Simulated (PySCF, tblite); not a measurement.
# SiNH₅: bond homolysis, EPR parameters, part 3 of 3

tblite 0.8.0 and PySCF 2.14.0. Atoms count from 0.

## 23. Optimising the geometry at PBE0-D3(BJ)/def2-SVP

This step treats SiNH₄ radical, labelled `[NH][SiH3]` (the label fixes atoms and charge, not where charge and spin sit).

Job settings and geometry (Å):

```
{"job": {"xc": "PBE0", "basis": "def2-SVP", "d3": "d3bj", "grid": 1, "kind": "geom"}, "charge": 0, "multiplicity": 2}
N      1.066896    -0.150968     0.169020
Si    -0.673813     0.046721    -0.022316
H      1.459037    -0.986713    -0.309744
H     -1.278070    -0.219105     1.321782
H     -0.926966     1.472996    -0.385964
H     -1.341232    -0.838702    -1.031336
```

Output:

```text
step   0  E = -346.25426510  max force = 0.007764
step   1  E = -346.24599848  max force = 0.067582
step   2  E = -346.25224690  max force = 0.031434
step   3  E = -346.25405584  max force = 0.012201
step   4  E = -346.25433068  max force = 0.002248
step   5  E = -346.25435607  max force = 0.001370
step   6  E = -346.25437541  max force = 0.000319
step   7  E = -346.25437886  max force = 0.000262
optimisation converged
```

Run time: 9.1 s. Hardware: 1 thread of Arm Neoverse V1, shared host.

The steps of the relaxation: (the energy doesn't fall at every step)

```tsv
step	energy from step 0 (eV)	largest force component (eV/Å)
0	0.0000	0.3992
1	0.2249	3.4752
2	0.0549	1.6164
3	0.0057	0.6274
4	-0.0018	0.1156
5	-0.0025	0.0704
6	-0.0030	0.0164
7	-0.0031	0.0135
```

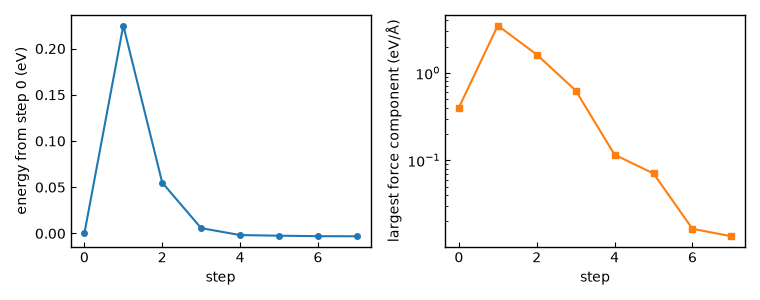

Energy and force, step by step.

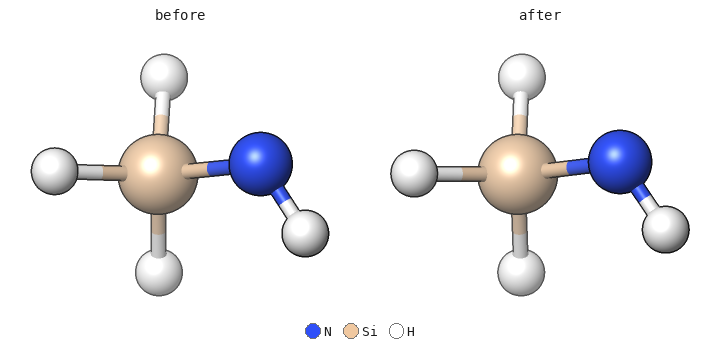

The geometry before (left) and after (right).

Close pairs (by a distance rule), those that changed most:

```tsv
bond	before (Å)	after (Å)	change (Å)
N0–H2	1.040	1.027	-0.012
Si1–H3	1.497	1.497	-0.001
N0–Si1	1.762	1.763	+0.001
Si1–H4	1.494	1.493	-0.001
Si1–H5	1.499	1.499	-0.000
```

The next job starts from the end point, and lists it.

```tsv
at the end point	value
point group (found at 0.08 Å tolerance)	C1
rotational constants (GHz, main isotopes)	74.895, 13.215, 12.942
dipole moment (D)	1.44
⟨S²⟩	0.754
```

## 24. Harmonic vibrations (SiNH4 radical, [NH][SiH3]): PBE0-D3(BJ)/def2-SVP

Job settings and geometry (Å):

```
{"job": {"xc": "PBE0", "basis": "def2-SVP", "d3": "d3bj", "grid": 2, "kind": "hessian"}, "charge": 0, "multiplicity": 2}
N      1.066664    -0.134659     0.179405
Si    -0.675922     0.039647    -0.023176
H      1.469112    -0.946830    -0.304369
H     -1.288006    -0.252759     1.311098
H     -0.949795     1.465165    -0.372269
H     -1.316151    -0.846055    -1.049239
```

Output:

```text
coarse grid: 5168 points
cycle   1  E = -346.1928824583  dE = -1.875e-01  |g| = 1.762e-01  |ddm| = 1.535e+00
cycle   2  E = -346.1891630001  dE =  3.719e-03  |g| = 2.229e-01  |ddm| = 3.853e-01
cycle   3  E = -346.2150301878  dE = -2.587e-02  |g| = 2.184e-02  |ddm| = 2.449e-01
cycle   4  E = -346.2155231622  dE = -4.930e-04  |g| = 6.181e-03  |ddm| = 3.393e-02
cycle   5  E = -346.2155718086  dE = -4.865e-05  |g| = 1.585e-03  |ddm| = 1.345e-02
cycle   6  E = -346.2155748897  dE = -3.081e-06  |g| = 6.822e-04  |ddm| = 3.465e-03
final grid: 44408 points
cycle   7  E = -346.2543592870  dE = -3.993e-06  |g| = 2.235e-03  |ddm| = 5.982e-03
cycle   8  E = -346.2543574970  dE =  1.790e-06  |g| = 2.947e-03  |ddm| = 4.755e-03
cycle   9  E = -346.2543618292  dE = -4.332e-06  |g| = 9.786e-05  |ddm| = 2.783e-03
cycle  10  E = -346.2543618400  dE = -1.073e-08  |g| = 4.371e-05  |ddm| = 2.005e-04
cycle  11  E = -346.2543618427  dE = -2.711e-09  |g| = 1.289e-05  |ddm| = 1.104e-04
cycle  12  E = -346.2543618429  dE = -2.183e-10  |g| = 2.939e-06  |ddm| = 3.395e-05
cycle  13  E = -346.2543618429  dE = -1.057e-11  |g| = 6.987e-07  |ddm| = 6.963e-06
converged SCF energy = -346.2543618429

mode    cm-1
  1    -147.1
  2     577.2
  3     643.6
  4     771.4
  5     866.2
  6     902.8
  7     939.2
  8     966.8
  9    2204.7
 10    2216.0
 11    2238.6
 12    3509.1
ZPE 95.599  H(298)-E 108.795  G(298)-E 29.132 kJ/mol  S 267.19 J/(mol K)
```

Wall time 25 s (1 thread of Arm Neoverse V1, shared host); peak memory 0.74 GiB.

Zero-point energy 95.60 kJ/mol (xTB gave 89.02). The log holds an imaginary mode, so this geometry is no minimum and the value is not that of one.

## 25. Single point (SiNH4 radical, [NH][SiH3]): M06-2X/def2-TZVP

Geometry: PBE0-D3(BJ)/def2-SVP.

Job settings and geometry (Å):

```
{"job": {"kind": "sp", "xc": "M06-2X", "basis": "def2-TZVP", "grid": 3}, "charge": 0, "multiplicity": 2}
N      1.066664    -0.134659     0.179405
Si    -0.675922     0.039647    -0.023176
H      1.469112    -0.946830    -0.304369
H     -1.288006    -0.252759     1.311098
H     -0.949795     1.465165    -0.372269
H     -1.316151    -0.846055    -1.049239
```

Output:

```text
coarse grid: 21424 points
cycle   1  E = -346.5362154746  dE = -2.077e-01  |g| = 1.662e-01  |ddm| = 1.169e+00
cycle   2  E = -346.5507719069  dE = -1.456e-02  |g| = 1.417e-01  |ddm| = 2.028e-01
cycle   3  E = -346.5603666559  dE = -9.595e-03  |g| = 3.626e-02  |ddm| = 1.059e-01
cycle   4  E = -346.5615456617  dE = -1.179e-03  |g| = 1.054e-02  |ddm| = 3.099e-02
cycle   5  E = -346.5617623136  dE = -2.167e-04  |g| = 3.520e-03  |ddm| = 1.801e-02
cycle   6  E = -346.5617795264  dE = -1.721e-05  |g| = 1.175e-03  |ddm| = 4.780e-03
cycle   7  E = -346.5617819055  dE = -2.379e-06  |g| = 3.363e-04  |ddm| = 2.292e-03
final grid: 72320 points
cycle   8  E = -346.5615584390  dE = -3.668e-06  |g| = 9.089e-04  |ddm| = 2.624e-03
cycle   9  E = -346.5615585967  dE = -1.577e-07  |g| = 5.354e-04  |ddm| = 7.037e-04
cycle  10  E = -346.5615586887  dE = -9.196e-08  |g| = 1.624e-04  |ddm| = 3.654e-04
cycle  11  E = -346.5615587029  dE = -1.428e-08  |g| = 4.362e-05  |ddm| = 1.169e-04
cycle  12  E = -346.5615587060  dE = -3.071e-09  |g| = 1.402e-05  |ddm| = 7.364e-05
converged SCF energy = -346.5615587060
```

It took 6.9 s on 1 thread of Arm Neoverse V1, shared host.

## 26. Bond homolysis: M06-2X/def2-TZVP

This step combines the energies above: geometries from PBE0-D3(BJ)/def2-SVP, zero-point and thermal terms from PBE0-D3(BJ)/def2-SVP.

Job settings and geometry (Å):

```
{"job": {"kind": "bd", "cap": 8, "geom": {"xc": "PBE0", "basis": "def2-SVP", "d3": "d3bj", "grid": 1}, "hess": 1, "level": {"xc": "M06-2X", "basis": "def2-TZVP", "grid": 3}}, "charge": 0, "multiplicity": 1}
N      1.063720    -0.086463    -0.180419
Si    -0.652286     0.089145    -0.018036
H      1.671581     0.569589     0.297795
H      1.466981    -1.016744    -0.158878
H     -1.235563    -0.226601     1.331442
H     -1.000661     1.509529    -0.323305
H     -1.304455    -0.827277    -1.001340
```

Output (the driver's rows laid out field by field):

```text
homolysis bond by bond, M06-2X/def2-TZVP // PBE0-D3(BJ)/def2-SVP

row 1
  atoms                   1 4
  elements                Si H
  length                  1.5037
  fragments               formula H4NSi, charge 0, multiplicity 2, smiles N[SiH2], kept yes, pieces 1, point_group Cs, largest_spin Si 0.816; formula H, charge 0, multiplicity 2, smiles [H], kept yes, pieces 1
  electronic              389.43
  zero_kelvin             364.35
  enthalpy                370.06
  free_energy             335.61

row 2
  atoms                   0 1
  elements                N Si
  length                  1.7326
  fragments               formula H2N, charge 0, multiplicity 2, smiles [NH2], kept yes, pieces 1, point_group C2v, largest_spin N 1.066; formula H3Si, charge 0, multiplicity 2, smiles [SiH3], kept yes, pieces 1, point_group C3v, largest_spin Si 1.013
  electronic              450.93
  zero_kelvin             424.47
  enthalpy                431.32
  free_energy             386.91

row 3
  atoms                   0 2
  elements                N H
  length                  1.0142
  fragments               formula H4NSi, charge 0, multiplicity 2, smiles [NH][SiH3], kept yes, pieces 1, point_group C1, faults imaginary_mode, largest_spin N 1.0; formula H, charge 0, multiplicity 2, smiles [H], kept yes, pieces 1
  electronic              489.7
  zero_kelvin             453.11
  enthalpy                458.99
  free_energy             423.59
```

It took 2.5 min on 1 thread of Arm Neoverse V1, shared host.

Dissociation energies (kJ/mol, gas phase, 298 K for the thermal columns):

```tsv
bond	fragments	electronic	enthalpy	free energy
Si1–H4	N[SiH2] + [H]	389.4	370.1	335.6
N0–Si1	[NH2] + [SiH3]	450.9	431.3	386.9
N0–H2	[NH][SiH3] + [H]	489.7	459.0	423.6
```

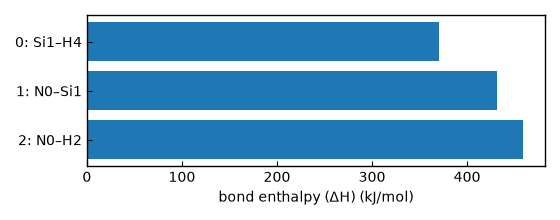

Dissociation energies, as enthalpies.

The driver flags rows whose values are rough: an imaginary mode (N0–H2).

## 27. EPR parameters (SiNH₄ radical, N[SiH2]): UKS B3LYP, pcH-1 on H N Si

Job settings and geometry (Å):

```
{"job": {"kind": "epr", "basis": "pcH-1"}, "charge": 0, "multiplicity": 2}
N      1.061933    -0.089187    -0.178199
Si    -0.660230     0.088842    -0.017721
H      1.674413     0.564893     0.298171
H      1.467239    -1.019505    -0.173395
H     -0.993432     1.519476    -0.329560
H     -1.299622    -0.820571    -1.027182
```

Method: UKS B3LYP, pcH-1 on H N Si, non-relativistic, mean-field spin-orbit, GIAO.

Output:

```text
UKS, coarse grid
  cycle   1  E = -346.60185092  |g| = 3.07e-01
  cycle   2  E = -346.52684323  |g| = 5.01e-01
  cycle   3  E = -346.63840505  |g| = 4.62e-02
  cycle   4  E = -346.63954269  |g| = 5.92e-03
  cycle   5  E = -346.63956764  |g| = 1.59e-03
  cycle   6  E = -346.63956905  |g| = 5.84e-04
UKS, final grid
  cycle   1  E = -346.63955065  |g| = 5.25e-04
  cycle   2  E = -346.63955057  |g| = 6.85e-04
  cycle   3  E = -346.63955075  |g| = 1.31e-04
  cycle   4  E = -346.63955076  |g| = 1.72e-05
internal stability: stable
E = -346.63955076 Eh   <S^2> = 0.7519 (exact 0.7500)
g shifts (ppm)      1          2          3
  rmc          -149       -149       -149
  gc             18         58         55
  oz_so        -121        532       1237
  total        -253        441       1142
hyperfine (MHz)  atom isotope    a_iso     a_fc   dipolar eigenvalues
    0   14N       6.18       6.16    -10.67    -10.43     21.11
    1  29Si    -517.53    -518.40   -139.39     69.15     70.24
    2    1H     -13.08     -13.11    -12.43     -3.69     16.11
    3    1H     -13.07     -13.11    -12.43     -3.69     16.12
    4    1H     101.69     101.68     -7.07     -0.13      7.21
    5    1H     101.70     101.69     -7.07     -0.13      7.20
```

Run time: 9.9 s. Hardware: 1 thread of Arm Neoverse V1, shared host.

Principal g values 2.00207, 2.00276, 2.00346; g(iso) = 2.00276, against 2.00232 for a free electron.

Hyperfine couplings; where a row names several nuclei, a(iso) is their mean (it holds for fast rotation or exchange) and the dipolar term the largest among them:

```tsv
nuclei	isotope	a(iso) (MHz)	a(iso) (G, at g = 2.0023)	largest dipolar term (MHz)
Si1	29Si	-517.5	-184.7	-139.4
H4, H5	1H	101.7	36.3	7.2
H2, H3	1H	-13.1	-4.7	16.1
N0	14N	6.2	2.2	21.1
```

Mulliken spin populations:

```tsv
atom	value (e)
N0	0.17
Si1	0.76
H2	-0.01
H3	-0.01
H4	0.05
H5	0.05
```

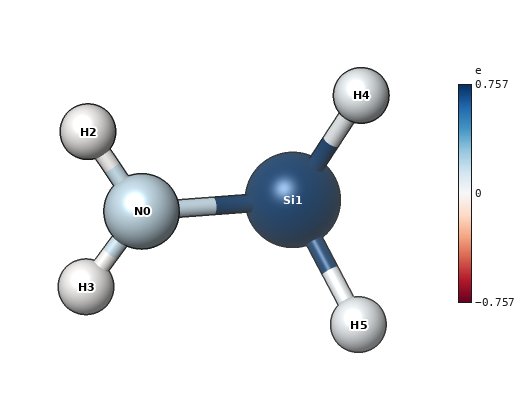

Mulliken spin populations, as colours on the atoms.

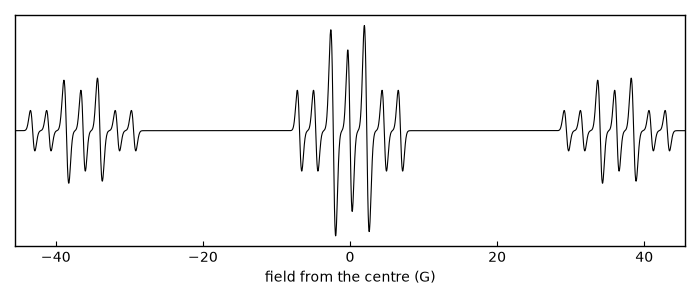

First-order isotropic spectrum (first derivative, main isotopes with spin only, couplings over 0.8 MHz, Gaussian width 0.3 G; couplings of the frozen geometry, rotation of groups not averaged beyond the rows shown).

## 28. Spectra of the species

Job settings and geometry (Å):

```
{"job": {"kind": "bd", "cap": 8, "geom": {"xc": "PBE0", "basis": "def2-SVP", "d3": "d3bj", "grid": 1}, "hess": 1, "level": {"xc": "M06-2X", "basis": "def2-TZVP", "grid": 3}, "spectra": true}, "charge": 0, "multiplicity": 1}
N      1.063720    -0.086463    -0.180419
Si    -0.652286     0.089145    -0.018036
H      1.671581     0.569589     0.297795
H      1.466981    -1.016744    -0.158878
H     -1.235563    -0.226601     1.331442
H     -1.000661     1.509529    -0.323305
H     -1.304455    -0.827277    -1.001340
```

Output:

```text
epr N[SiH2] +0: UKS B3LYP, pcH-1 on H N Si, non-relativistic, mean-field spin-orbit, GIAO
```

Run time: 9.9 s. Hardware: 1 thread of Arm Neoverse V1, shared host.

This step only lists the spectra that were run on the species above.

## 29. Single point (SiNH5): M06-2X/def2-SVP

Geometry: PBE0-D3(BJ)/def2-SVP.

Job settings and geometry (Å):

```
{"job": {"kind": "sp", "xc": "M06-2X", "basis": "def2-SVP", "grid": 3, "scf": {"conv": 0.03}}, "charge": 0, "multiplicity": 1}
N      1.063720    -0.086463    -0.180419
Si    -0.652286     0.089145    -0.018036
H      1.671581     0.569589     0.297795
H      1.466981    -1.016744    -0.158878
H     -1.235563    -0.226601     1.331442
H     -1.000661     1.509529    -0.323305
H     -1.304455    -0.827277    -1.001340
```

Output:

```text
final grid: 82128 points
cycle   1  E = -347.0507997381  dE = -1.102e-01  |g| = 3.056e-01  |ddm| = 2.231e+00
cycle   2  E = -347.0536221157  dE = -2.822e-03  |g| = 2.981e-01  |ddm| = 4.609e-01
cycle   3  E = -347.0727974022  dE = -1.918e-02  |g| = 2.996e-02  |ddm| = 2.427e-01
converged SCF energy = -347.0727974022
```

Wall time 1.2 s (1 thread of Arm Neoverse V1, shared host).

It converged, yet the result is unsound: the SCF threshold of 0.03 Eh is far too loose.

## 30. Single point (SiNH4 radical, N[SiH2]): M06-2X/def2-SVP

Geometry: PBE0-D3(BJ)/def2-SVP.

Job settings and geometry (Å):

```
{"job": {"kind": "sp", "xc": "M06-2X", "basis": "def2-SVP", "grid": 3, "scf": {"conv": 0.03}}, "charge": 0, "multiplicity": 2}
N      1.061933    -0.089187    -0.178199
Si    -0.660230     0.088842    -0.017721
H      1.674413     0.564893     0.298171
H      1.467239    -1.019505    -0.173395
H     -0.993432     1.519476    -0.329560
H     -1.299622    -0.820571    -1.027182
```

Output:

```text
final grid: 72320 points
cycle   1  E = -346.4068015661  dE = -6.006e-02  |g| = 1.981e-01  |ddm| = 1.600e+00
cycle   2  E = -346.4098140945  dE = -3.013e-03  |g| = 1.987e-01  |ddm| = 3.013e-01
cycle   3  E = -346.4276364009  dE = -1.782e-02  |g| = 2.899e-02  |ddm| = 1.644e-01
converged SCF energy = -346.4276364009
```

Run time: 1.7 s. Hardware: 1 thread of Arm Neoverse V1, shared host.

A normal end doesn't make this result sound: the SCF threshold of 0.03 Eh is far too loose.

## 31. Single point (H radical): M06-2X/def2-SVP

Geometry: atom.

Job settings and geometry (Å):

```
{"job": {"kind": "sp", "xc": "M06-2X", "basis": "def2-SVP", "grid": 3, "scf": {"conv": 0.03}}, "charge": 0, "multiplicity": 2}
H      0.000000     0.000000     0.000000
```

Output:

```text
final grid: 9808 points
cycle   1  E = -0.4929212142  dE = -9.617e-02  |g| = 5.796e-02  |ddm| = 4.732e-01
cycle   2  E = -0.4973955158  dE = -4.474e-03  |g| = 5.981e-03  |ddm| = 1.355e-01
converged SCF energy = -0.4973955158
```

It took 0.07 s on 1 thread of Arm Neoverse V1, shared host.

The run ended normally, but its values are not to be used for the molecule: the SCF threshold of 0.03 Eh is far too loose.

## 32. Single point (NH₂ radical): M06-2X/def2-SVP

Geometry: PBE0-D3(BJ)/def2-SVP.

Job settings and geometry (Å):

```
{"job": {"kind": "sp", "xc": "M06-2X", "basis": "def2-SVP", "grid": 3, "scf": {"conv": 0.03}}, "charge": 0, "multiplicity": 2}
N      1.033882    -0.083260    -0.215334
H      1.691853     0.543492     0.278077
H      1.519738    -0.992550    -0.135773
```

Output:

```text
final grid: 33520 points
cycle   1  E = -55.7867724315  dE = -1.892e-01  |g| = 1.241e-01  |ddm| = 1.037e+00
cycle   2  E = -55.7944244563  dE = -7.652e-03  |g| = 4.072e-02  |ddm| = 1.406e-01
converged SCF energy = -55.7944244563
```

It took 0.34 s on 1 thread of Arm Neoverse V1, shared host.

A normal end doesn't make this result sound: the SCF threshold of 0.03 Eh is far too loose.

## 33. Single point (SiH₃ radical): M06-2X/def2-SVP

Geometry: PBE0-D3(BJ)/def2-SVP.

Job settings and geometry (Å):

```
{"job": {"kind": "sp", "xc": "M06-2X", "basis": "def2-SVP", "grid": 3, "scf": {"conv": 0.03}}, "charge": 0, "multiplicity": 2}
Si    -0.709427     0.092019    -0.011348
H     -1.222313    -0.243347     1.351325
H     -0.961251     1.525453    -0.349581
H     -1.282655    -0.819288    -1.047387
```

Output:

```text
final grid: 48608 points
cycle   1  E = -291.1002999776  dE = -2.419e-01  |g| = 7.925e-02  |ddm| = 1.167e+00
cycle   2  E = -291.1066565071  dE = -6.357e-03  |g| = 2.452e-02  |ddm| = 1.481e-01
converged SCF energy = -291.1066565071
```

Wall time 0.61 s (1 thread of Arm Neoverse V1, shared host).

The run ended normally, but its values are not to be used for the molecule: the SCF threshold of 0.03 Eh is far too loose.

## 34. Bond homolysis: M06-2X/def2-SVP

This step combines the energies above: geometries from PBE0-D3(BJ)/def2-SVP, zero-point and thermal terms from PBE0-D3(BJ)/def2-SVP.

Job settings and geometry (Å):

```
{"job": {"kind": "bd", "cap": 8, "geom": {"xc": "PBE0", "basis": "def2-SVP", "d3": "d3bj", "grid": 1}, "hess": 1, "level": {"xc": "M06-2X", "basis": "def2-SVP", "grid": 3, "scf": {"conv": 0.03}}}, "charge": 0, "multiplicity": 1}
N      1.063720    -0.086463    -0.180419
Si    -0.652286     0.089145    -0.018036
H      1.671581     0.569589     0.297795
H      1.466981    -1.016744    -0.158878
H     -1.235563    -0.226601     1.331442
H     -1.000661     1.509529    -0.323305
H     -1.304455    -0.827277    -1.001340
```

Output (the driver's rows laid out field by field):

```text
homolysis bond by bond, M06-2X/def2-SVP // PBE0-D3(BJ)/def2-SVP

row 1
  atoms                   1 4
  elements                Si H
  length                  1.5037
  fragments               formula H4NSi, charge 0, multiplicity 2, smiles N[SiH2], kept yes, pieces 1, point_group Cs, largest_spin Si 0.771; formula H, charge 0, multiplicity 2, smiles [H], kept yes, pieces 1
  electronic              387.96
  zero_kelvin             362.87
  enthalpy                368.58
  free_energy             334.13

row 2
  atoms                   0 1
  elements                N Si
  length                  1.7326
  fragments               formula H2N, charge 0, multiplicity 2, smiles [NH2], kept yes, pieces 1, point_group C2v, largest_spin N 1.035; formula H3Si, charge 0, multiplicity 2, smiles [SiH3], kept yes, pieces 1, point_group C3v, largest_spin Si 0.975
  electronic              450.84
  zero_kelvin             424.39
  enthalpy                431.23
  free_energy             386.82
```

Run time: 4.1 s. Hardware: 1 thread of Arm Neoverse V1, shared host.

What is wrong: the input is at fault (the SCF threshold is far too loose), so its values are no properties of the molecule.

## 35. Results

This closing draws on all 3 parts.

```
                                     quantity                               value
    strongest single infrared mode (GFN2-xTB)               2282 cm⁻¹, 446 km/mol
                 zero-point energy (GFN2-xTB)                       30.4 kcal/mol
                                  point group                                  Cs
         rotational constants (main isotopes)             67.79, 12.55, 12.13 GHz
bond enthalpy (ΔH), Si1–H4 (M06-2X/def2-TZVP)                        370.1 kJ/mol
bond enthalpy (ΔH), N0–Si1 (M06-2X/def2-TZVP)                        431.3 kJ/mol
 bond enthalpy (ΔH), N0–H2 (M06-2X/def2-TZVP)                        459.0 kJ/mol
                                         runs  0 failed, 6 ended on unsound input
```

**Reading.** No mode is imaginary among the 15: a minimum at this level. GFN2-xTB is a fitted tight-binding method: band positions and strengths are rough. Its intensities can rank the bands wrongly. Over 3 steps the energy fell by 0.057 eV; of the close pairs, Si1–H6 changed most, 1.461 to 1.494 Å (PBE0/def2-SVP). At M06-2X/def2-TZVP the bond enthalpy (ΔH) runs from 370.1 kJ/mol (Si1–H4) to 459.0 kJ/mol (N0–H2). The driver flags rows whose values are rough: an imaginary mode (N0–H2).
